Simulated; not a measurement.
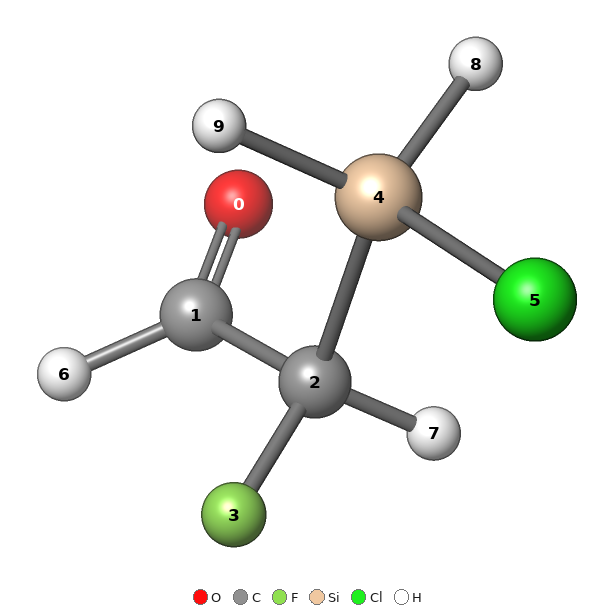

The picture shows the input geometry. Atoms are numbered from 0, in the order of the input.

Input:

```yaml
crystal:
  periodic: [false, false, false]
  atoms:
    - {symbol: O, position_ang: [0.938592, -1.612297, 1.284293]}
    - {symbol: C, position_ang: [1.028663, -1.195674, 0.162322]}
    - {symbol: C, position_ang: [-0.092572, -0.491871, -0.542630]}
    - {symbol: F, position_ang: [0.280850, -0.191332, -1.840395]}
    - {symbol: Si, position_ang: [-0.565718, 1.104066, 0.396722]}
    - {symbol: Cl, position_ang: [-2.062976, 2.027728, -0.645177]}
    - {symbol: H, position_ang: [1.961872, -1.276948, -0.434127]}
    - {symbol: H, position_ang: [-0.966077, -1.154876, -0.569075]}
    - {symbol: H, position_ang: [-1.049116, 0.738475, 1.743432]}
    - {symbol: H, position_ang: [0.609382, 2.001527, 0.447535]}
basis:
  gaussian: {orbitals: "6-31G*"}
hamiltonian: {xc: {name: BLYP}}
md: {timestep: 0.5 fs, n_steps: 20, ensemble: nvt_langevin, temperature: 700, initial_velocities: maxwell_boltzmann, friction: 0.01, seed: 748}
```

It was started with:

```sh
dft run in.yaml --threads 4 --pin off --events-out ev --progress --plain --max-ram 10444MiB
```

Output (its end):

```
mean field -27300.37266309 eV, -1003.2701905113 hartree, gradient 2.4e-5 eV, S^2 0.000000; 1 other end points of the search recorded, 0 dependent functions left out
the calculation of the forces begins
reference -27300.37296738 eV, -1003.2702016939 hartree; 32, 32 occupied and 74, 74 virtual orbitals, 1198 factors
md step    20: t =    10.00 fs  T =   405.2 K  F+E_penalty+E_count = -27300.37266309 eV  E_kin = 0.523826 eV  (30 SCF iters)
Total energy: -27300.37296738 eV, -1003.2702016939 hartree
Atom 0 at     0.895755    -1.637964     1.370376 Å, force     0.115333     0.870815    -1.195657 eV/Å
Atom 1 at     1.023453    -1.192240     0.211788 Å, force     0.545347    -1.825430     1.591696 eV/Å
Atom 2 at    -0.019893    -0.455496    -0.507509 Å, force     0.707408     0.959576    -1.264475 eV/Å
Atom 3 at     0.317572    -0.257000    -1.892942 Å, force    -0.246246    -0.187781     0.907056 eV/Å
Atom 4 at    -0.555572     1.115934     0.322733 Å, force     0.277176     1.550397     2.274797 eV/Å
Atom 5 at    -2.091182     2.029548    -0.607907 Å, force    -1.123120     0.631635    -1.265396 eV/Å
Atom 6 at     1.901249    -1.453170    -0.408112 Å, force     0.475270     0.152131    -0.136643 eV/Å
Atom 7 at    -0.930785    -0.975435    -0.378018 Å, force    -1.495975    -1.354931    -0.465761 eV/Å
Atom 8 at    -1.241153     0.854275     1.647289 Å, force     0.587979    -0.421305    -0.213176 eV/Å
Atom 9 at     0.477739     2.182102     0.560288 Å, force     0.156828    -0.375107    -0.232440 eV/Å
Dipole moment:     0.126234    -0.070184    -0.101551 e Å
```

The run converged.

The run behind this (10 atoms in its input) took 21 s on 4 threads of AMD EPYC 7B13. The host was shared, and the program was a development build.
